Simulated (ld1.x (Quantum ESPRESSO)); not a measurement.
Pseudopotential generation for Mo

System: molybdenum (Mo, Z = 42), core [Kr], reference valence 4d5.5 5s0.5 5p0, valence charge 6.
Method: ultrasoft potential, PBEsol, scalar-relativistic, made with ld1.x (Quantum ESPRESSO) 7.5.

**Input file**
```
 &input
   title='Mo', zed=42., rel=1, dft='PBESOL', iswitch=3,
   config='[Kr] 4d5.5 5s0.5 5p0',
   nld=3, rlderiv=4.05, eminld=-2.0, emaxld=5.0, deld=0.02
 /
 &inputp
   pseudotype=3, tm=.true., lloc=-1, rcloc=3.10,
   nlcc=.true., new_core_ps=.true., rcore=1.80,
   file_pseudopw='Mo.UPF', file_wfcaegen='ae.wfc', file_wfcncgen='nc.wfc', file_beta='beta', file_chi='chi', file_wfcusgen='us.wfc'
 /
6
5S  1  0   0.50   0.00  2.20  2.40  0.0
5S  1  0   0.00   3.15  2.20  2.40  0.0
5P  2  1   0.00   0.00  2.85  3.75  0.0
5P  2  1   0.00   2.10  2.85  3.75  0.0
4D  3  2   5.50   0.00  2.00  2.40  0.0
4D  3  2   0.00   0.75  2.00  2.40  0.0
 &test
   configts(1)='4d5.5 5s0.5 5p0'
 /
```

Launched with:
```bash
ld1.x < Mo.in > Mo.out
```

**The program's output**
```
     Program LD1 v.7.5
     --------------------------- All-electron run ----------------------------

     Mo
     scalar relativistic calculation

     atomic number is 42.00
     dft =PBESOL   lsd =0 sic =0 latt =0  beta=0.20 tr2=1.0E-14
     Exchange-correlation= PBESOL
                           (   1   4  10   8   0   0   0)
     mesh =1229 r(mesh) = 100.71859 a.u. xmin = -7.00 dx = 0.01250
     1 Ry =  13.60569312 eV, c = 137.03599908

     n l     nl                  e(Ry)          e(Ha)          e(eV)
     1 0     1S 1( 2.00)     -1455.9435      -727.9718    -19809.1210
     2 0     2S 1( 2.00)      -205.5631      -102.7816     -2796.8290
     2 1     2P 1( 6.00)      -183.7979       -91.8990     -2500.6980
     3 0     3S 1( 2.00)       -34.8952       -17.4476      -474.7740
     3 1     3P 1( 6.00)       -27.7640       -13.8820      -377.7491
     4 0     4S 1( 2.00)        -4.6410        -2.3205       -63.1442
     4 1     4P 1( 6.00)        -2.7455        -1.3727       -37.3540
     3 2     3D 1(10.00)       -16.1520        -8.0760      -219.7591
     4 2     4D 1( 5.50)        -0.2190        -0.1095        -2.9792
     5 0     5S 1( 0.50)        -0.2769        -0.1384        -3.7672
     5 1     5P 1( 0.00)        -0.0616        -0.0308        -0.8381

     final scf error:  1.3E-15 reached in  31 iterations

     Etot =   -8092.856346 Ry,   -4046.428173 Ha, -110108.919931 eV

     Ekin =    8343.737252 Ry,    4171.868626 Ha,  113522.328546 eV
     Encl =  -19512.123770 Ry,   -9756.061885 Ha, -265475.968187 eV
     Eh   =    3318.142413 Ry,    1659.071207 Ha,   45145.627416 eV
     Exc  =    -242.612242 Ry,    -121.306121 Ha,   -3300.907706 eV

     normalization and overlap integrals

     s(1S/1S) =  1.000000  <r> =   0.0352  <r2> =    0.0017  r(max) =   0.0229
     s(2S/2S) =  1.000000  <r> =   0.1538  <r2> =    0.0279  r(max) =   0.1303
     s(2P/2P) =  1.000000  <r> =   0.1340  <r2> =    0.0219  r(max) =   0.1041
     s(3S/3S) =  1.000000  <r> =   0.4292  <r2> =    0.2110  r(max) =   0.3819
     s(3P/3P) =  1.000000  <r> =   0.4308  <r2> =    0.2161  r(max) =   0.3771
     s(4S/4S) =  1.000000  <r> =   1.1087  <r2> =    1.3951  r(max) =   0.9874
     s(4P/4P) =  1.000000  <r> =   1.2412  <r2> =    1.7715  r(max) =   1.0777
     s(3D/3D) =  1.000000  <r> =   0.4154  <r2> =    0.2076  r(max) =   0.3206
     s(4D/4D) =  1.000000  <r> =   2.0775  <r2> =    5.5520  r(max) =   1.4012
     s(5S/5S) =  1.000000  <r> =   3.6504  <r2> =   15.4047  r(max) =   2.9663
     s(5P/5P) =  1.000000  <r> =   5.6288  <r2> =   37.9942  r(max) =   4.2094

     ------------------------ End of All-electron run ------------------------

     --------------------- Generating US pseudopotential ---------------------

      Generating local potential from pseudized AE potential:
      Matching radius rcloc =   3.1000

      Local pseudo, rcloc= 3.118 Estimated cut-off energy=     2.52 Ry

      Computing core charge for nlcc:

       r > 1.82 : true rho core
      Core charge pseudized with two Bessel functions
      Integrated core pseudo-charge :   9.66

      Wfc   5S  rcut= 2.198  Using Troullier-Martins method
      Wfc-us  5S rcutus= 2.429  Estimated cut-off energy=    20.33 Ry

      Wfc   5S  rcut= 2.198  Using Troullier-Martins method
      Wfc-us  5S rcutus= 2.429  Estimated cut-off energy=    12.32 Ry

      Wfc   5P  rcut= 2.822  Using Troullier-Martins method
      Wfc-us  5P rcutus= 3.715  Estimated cut-off energy=     5.32 Ry

      Wfc   5P  rcut= 2.822  Using Troullier-Martins method
      Wfc-us  5P rcutus= 3.715  Estimated cut-off energy=    11.29 Ry

      Wfc   4D  rcut= 1.988  Using Troullier-Martins method
      Wfc-us  4D rcutus= 2.429  Estimated cut-off energy=    19.59 Ry

      Wfc   4D  rcut= 1.988  Using Troullier-Martins method
      Wfc-us  4D rcutus= 2.429  Estimated cut-off energy=    31.60 Ry

       Warning: n=1, l=0 expected 0 nodes, found 1
       Setting wfc to zero for this iteration
       (This warning will only be printed once per wavefunction)

       Zero norm: self consistency problem; state:  2 (l=  0, j=0.0)

     ------------------- End of pseudopotential generation -------------------

     --------------------------- All-electron run ----------------------------

     Mo
     scalar relativistic calculation

     atomic number is 42.00
     dft =PBESOL   lsd =0 sic =0 latt =0  beta=0.20 tr2=1.0E-14
     Exchange-correlation= PBESOL
                           (   1   4  10   8   0   0   0)
     mesh =1229 r(mesh) = 100.71859 a.u. xmin = -7.00 dx = 0.01250
     1 Ry =  13.60569312 eV, c = 137.03599908

     n l     nl                  e(Ry)          e(Ha)          e(eV)
     1 0     1S 1( 2.00)     -1455.9435      -727.9718    -19809.1210
     2 0     2S 1( 2.00)      -205.5631      -102.7816     -2796.8290
     2 1     2P 1( 6.00)      -183.7979       -91.8990     -2500.6980
     3 0     3S 1( 2.00)       -34.8952       -17.4476      -474.7740
     3 1     3P 1( 6.00)       -27.7640       -13.8820      -377.7491
     4 0     4S 1( 2.00)        -4.6410        -2.3205       -63.1442
     4 1     4P 1( 6.00)        -2.7455        -1.3727       -37.3540
     3 2     3D 1(10.00)       -16.1520        -8.0760      -219.7591
     4 2     4D 1( 5.50)        -0.2190        -0.1095        -2.9792
     5 0     5S 1( 0.50)        -0.2769        -0.1384        -3.7672
     5 1     5P 1( 0.00)        -0.0616        -0.0308        -0.8381

     final scf error:  1.3E-15 reached in  31 iterations

     Etot =   -8092.856346 Ry,   -4046.428173 Ha, -110108.919931 eV

     Ekin =    8343.737252 Ry,    4171.868626 Ha,  113522.328546 eV
     Encl =  -19512.123770 Ry,   -9756.061885 Ha, -265475.968187 eV
     Eh   =    3318.142413 Ry,    1659.071207 Ha,   45145.627416 eV
     Exc  =    -242.612242 Ry,    -121.306121 Ha,   -3300.907706 eV

     normalization and overlap integrals

     s(1S/1S) =  1.000000  <r> =   0.0352  <r2> =    0.0017  r(max) =   0.0229
     s(2S/2S) =  1.000000  <r> =   0.1538  <r2> =    0.0279  r(max) =   0.1303
     s(2P/2P) =  1.000000  <r> =   0.1340  <r2> =    0.0219  r(max) =   0.1041
     s(3S/3S) =  1.000000  <r> =   0.4292  <r2> =    0.2110  r(max) =   0.3819
     s(3P/3P) =  1.000000  <r> =   0.4308  <r2> =    0.2161  r(max) =   0.3771
     s(4S/4S) =  1.000000  <r> =   1.1087  <r2> =    1.3951  r(max) =   0.9874
     s(4P/4P) =  1.000000  <r> =   1.2412  <r2> =    1.7715  r(max) =   1.0777
     s(3D/3D) =  1.000000  <r> =   0.4154  <r2> =    0.2076  r(max) =   0.3206
     s(4D/4D) =  1.000000  <r> =   2.0775  <r2> =    5.5520  r(max) =   1.4012
     s(5S/5S) =  1.000000  <r> =   3.6504  <r2> =   15.4047  r(max) =   2.9663
     s(5P/5P) =  1.000000  <r> =   5.6288  <r2> =   37.9942  r(max) =   4.2094

     ------------------------ End of All-electron run ------------------------

     Computing logarithmic derivative in   4.02933
       Zero norm: self consistency problem; state:  2 (l=  0, j=0.0)
       Zero norm: self consistency problem; state:  2 (l=  0, j=0.0)
       Zero norm: self consistency problem; state:  2 (l=  0, j=0.0)
       Zero norm: self consistency problem; state:  2 (l=  0, j=0.0)
       Zero norm: self consistency problem; state:  2 (l=  0, j=0.0)
       Zero norm: self consistency problem; state:  2 (l=  0, j=0.0)
       Zero norm: self consistency problem; state:  2 (l=  0, j=0.0)
       Zero norm: self consistency problem; state:  2 (l=  0, j=0.0)
       Zero norm: self consistency problem; state:  2 (l=  0, j=0.0)
       Zero norm: self consistency problem; state:  2 (l=  0, j=0.0)
       Zero norm: self consistency problem; state:  2 (l=  0, j=0.0)
       Zero norm: self consistency problem; state:  2 (l=  0, j=0.0)
       Zero norm: self consistency problem; state:  2 (l=  0, j=0.0)
       Zero norm: self consistency problem; state:  2 (l=  0, j=0.0)
       Zero norm: self consistency problem; state:  2 (l=  0, j=0.0)
       Zero norm: self consistency problem; state:  2 (l=  0, j=0.0)
       Zero norm: self consistency problem; state:  2 (l=  0, j=0.0)
       Zero norm: self consistency problem; state:  2 (l=  0, j=0.0)
       Zero norm: self consistency problem; state:  2 (l=  0, j=0.0)
       Zero norm: self consistency problem; state:  2 (l=  0, j=0.0)
       Zero norm: self consistency problem; state:  2 (l=  0, j=0.0)
       Zero norm: self consistency problem; state:  2 (l=  0, j=0.0)
       Zero norm: self consistency problem; state:  2 (l=  0, j=0.0)
       Zero norm: self consistency problem; state:  2 (l=  0, j=0.0)
       Zero norm: self consistency problem; state:  2 (l=  0, j=0.0)

 %%%%%%%%%%%%%%%%%%%%%%%%%%%%%%%%%%%%%%%%%%%%%%%%%%%%%%%%%%%%%%%%%%%%%%%%%%%%%%
     Error in routine run_pseudo (1):
     Errors in PS-KS equation
 %%%%%%%%%%%%%%%%%%%%%%%%%%%%%%%%%%%%%%%%%%%%%%%%%%%%%%%%%%%%%%%%%%%%%%%%%%%%%%

     stopping ...
```

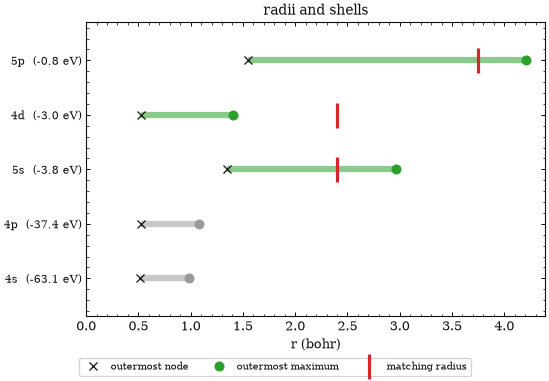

Outer shells of the all-electron reference atom: each bar runs from the outermost node (or the nucleus) to the outermost maximum of u(r); the tick is the radius chosen for the pseudo-wave. Shells without a tick have no pseudo-wave of their own. Levels, nodes and maxima are from ld1.x, scalar-relativistic.

- Radii against the shells: 5s: 2.40 bohr, between node and maximum; 4d: 2.40 bohr, outside the maximum; 5p: 3.75 bohr, between node and maximum.

**Outcome**

```
 quantity                      value
  outcome        ended with an error
 hardware  1 CPU thread, shared host
wall time                     0.55 s
```

**What went wrong**

The generator stopped with the message “run_pseudo: Errors in PS-KS equation”. In words: the pseudo-atom solver did not find the valence states with the expected number of nodes, which is the usual sign of a ghost state.
